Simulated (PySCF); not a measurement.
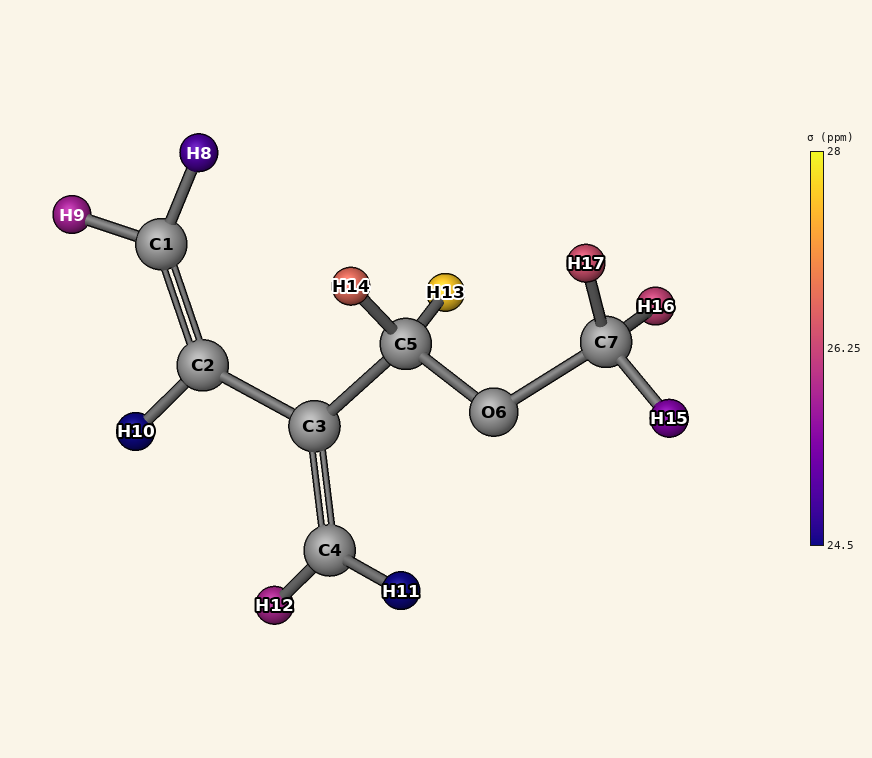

Atoms are coloured by their isotropic NMR shieldings (H only, the others grey). Geometry: a distorted geometry made from a computed GFN2-xTB structure, not a minimum. Properties computed with GIAO PBE0/pcSseg-1 NMR shielding, non-relativistic, gas phase (PySCF 2.14.0).

Give the isotropic NMR shieldings of the H atoms atom by atom.

```csv
atom,σ (ppm)
H8,24.96
H9,25.79
H10,24.50
H11,24.51
H12,25.87
H13,27.61
H14,26.70
H15,25.43
H16,26.23
H17,26.38
```

Time and hardware: the PBE0/pcSseg-1 NMR shielding run behind this (17 atoms in its input) needed 19 s of wall time on one thread (processor not recorded).
